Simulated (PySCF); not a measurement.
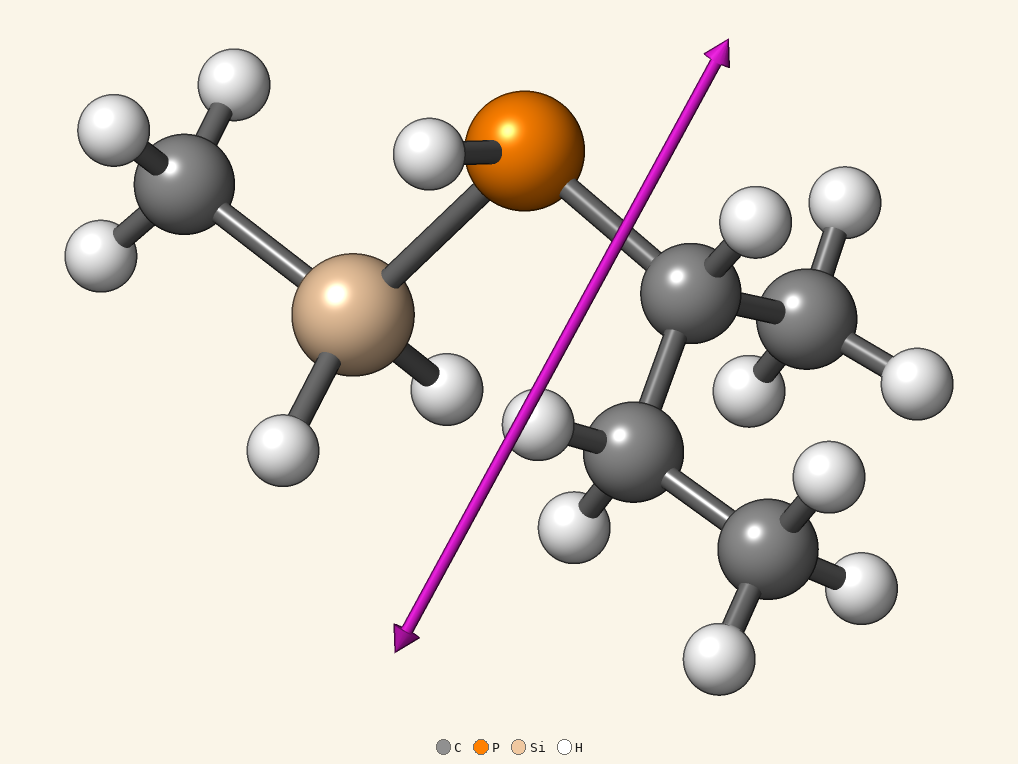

The double arrow shows the direction of the transition dipole to excited singlet state 3 (its length means nothing). The geometry was computed by an optimisation with PBE0-D3(BJ)/def2-SVP. No frequency run is at hand to confirm it as a minimum. Properties computed with TDDFT CAM-B3LYP/def2-SVPD, vertical, IEF-PCM tetrahydrofuran (non-equilibrium linear response), core orbitals frozen in the response (PySCF 2.14.0).

Question. Where does the transition lie, and how strong is it?

Answer. 6.77 eV (183 nm), oscillator strength 0.22, mainly HOMO → LUMO+2 (weight 0.55); transition dipole 2.93 D.

Timing: the TDDFT CAM-B3LYP/def2-SVPD run behind this (22 atoms in its input) took 57 s of wall time on one thread of Arm Neoverse V2, with a peak memory of 1.6 GiB. The host was shared, so the time is rough.
